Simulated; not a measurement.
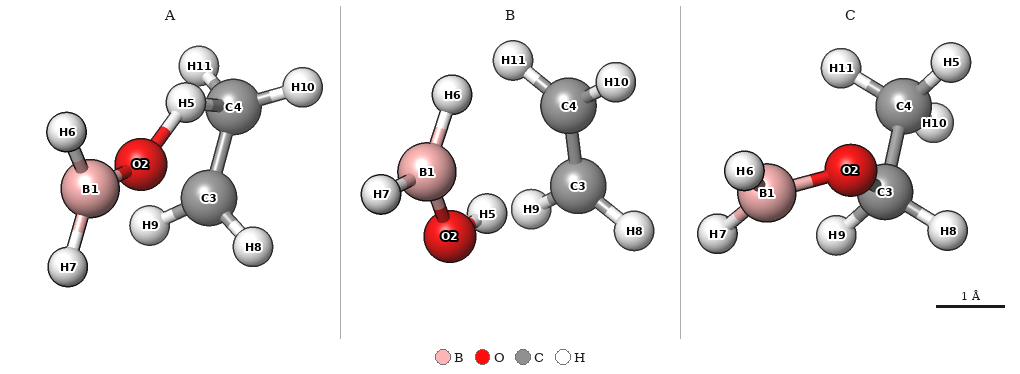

Three geometries of C$_{2}$H$_{7}$BO: a saddle point and the two minima that it joins, in shuffled order. Style: ball-and-stick. Shown from a free direction. Sticks join atoms that are closer than about 1.2 times the sum of their covalent radii (a little more with hydrogen).

Stationary points at PBE0-D4/def2-TZVP, single-point energies with PBE0-D4, wB97M-V, B97M-V, SPW92 (LDA) (def2-TZVPP where no basis is named). The energies are electronic, without zero-point or thermal terms, and both ends are the minima reached downhill from the saddle, with any fragments still in contact.

Q: Identify the saddle point and describe the reaction.

A: Frame A is the saddle point. Counted by bonded pieces, C holds C₂H₇BO and B holds BH₃O + C₂H₄. From C over the saddle to B, a bond forms: O2–H5 (2.65 → 1.35 → 0.97 Å). Bonds break: O2–C3 (1.42 → 2.05 → 3.31 Å), C4–H5 (1.09 → 1.31 → 2.38 Å). The saddle has one imaginary mode, 1565i cm⁻¹. With PBE0-D4 the barrier is 283.2 kJ/mol from C and 212.4 kJ/mol from B, and B lies 70.8 kJ/mol above C.

| level | barrier from C (kJ/mol) | barrier from B (kJ/mol) | B less C (kJ/mol) |
| --- | --- | --- | --- |
| PBE0-D4 | 283.2 | 212.4 | 70.8 |
| wB97M-V | 288.4 | 228.2 | 60.2 |
| B97M-V | 276.3 | 214.3 | 62.1 |
| SPW92 (LDA) | 245.4 | 154.2 | 91.2 |

Cost: 15 timed runs behind this (inputs of 11 atoms) needed 0.8 to 83 s of wall time each (median 5 s), on 4 threads (processor not recorded). For example: PBE0-D4/def2-TZVPP (3 runs), 1.6 to 1.9 s each; wB97M-V/def2-TZVPP (3 runs), 4.7 to 5.5 s each; B97M-V/def2-TZVPP (3 runs), 6 to 6.5 s each; PBE0-D4/def2-TZVP vibrational analysis (3 runs), 74 to 83 s each. Each time covers all that its run computed. The program was a development build.
